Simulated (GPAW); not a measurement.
# Electron bands of ZnBr₂

A single layer of ZnBr₂ with a hexagonal cell, 2.9 Å from its lowest to its highest nuclei, with a = 3.660 Å in the plane. The plot shows bands computed with LDA in GPAW (a plane-wave cutoff of 600 eV). Dots are the computed points. Zero is the top of the valence band.

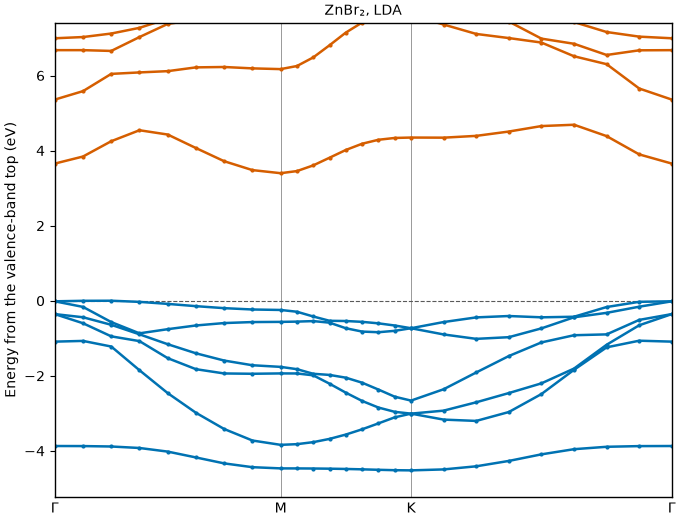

On the lines shown, the highest filled state is between Γ and M (about 25 % of the way from Γ), the lowest empty one at M. The gap between them is 3.40 eV and indirect; the smallest vertical gap is 3.64 eV, at M. The top valence bands (6 of them) reach down to −4.5 eV. Gaps from LDA tend to fall short of measured ones, often by a third or more. Spin–orbit coupling isn't included.

| point | highest filled (eV) | lowest empty (eV) | difference (eV) |
| --- | --- | --- | --- |
| Γ | −0.02 | 3.65 | 3.67 |
| M | −0.25 | 3.40 | 3.64 |
| K | −0.73 | 4.35 | 5.08 |

Measured cost of this study's runs, whether or not they are used above (GPAW, LDA, ZnBr2, 3 atoms, cutoff 600 eV), all on 8 MPI ranks of Intel Xeon Platinum 8375C at 2.90GHz (Ice Lake), shared host:

| run | k-mesh | wall time |
| --- | --- | --- |
| SCF | 9×9×1 | 12 s |
| bands | – | 17 s |

Each time is that of one step. Some steps read the files of earlier runs, which need not all be listed here.
